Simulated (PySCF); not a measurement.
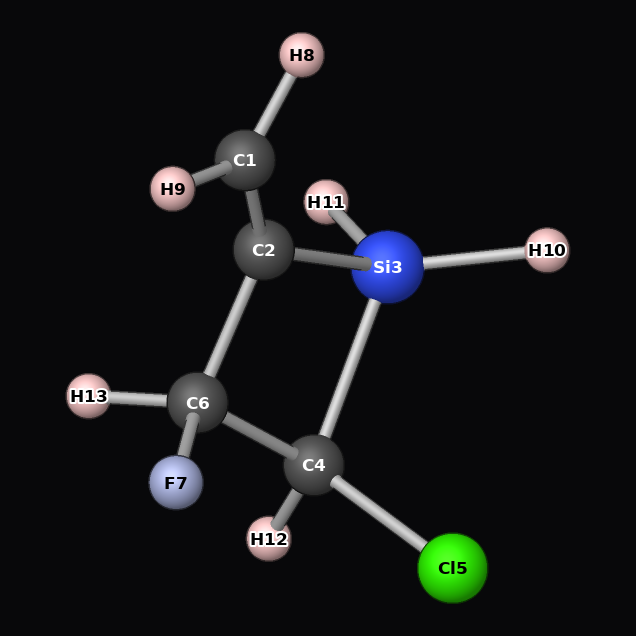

The questions are on isotropic NMR shieldings of the H atoms. Computed geometry: GFN2-xTB optimisation. No frequency run is at hand to confirm it as a minimum. Properties computed with GIAO PBE0/pcSseg-1 NMR shielding, non-relativistic, gas phase (PySCF 2.14.0).

Give the isotropic NMR shieldings of the H atoms atom by atom.

| atom | σ (ppm) |
| --- | --- |
| H8 | 25.43 |
| H9 | 24.95 |
| H10 | 27.08 |
| H11 | 26.80 |
| H12 | 27.75 |
| H13 | 26.20 |

The geometry is semi-empirical. Around Si such bond lengths and angles can be off by a tenth of an ångström or more and by several degrees, and values that hang on the shape move with them.

Time and hardware: the PBE0/pcSseg-1 NMR shielding run behind this (13 atoms in its input) took 41 s (wall time) on one thread of Arm Neoverse N1, with a peak memory of 0.74 GiB. The host was shared with other jobs.
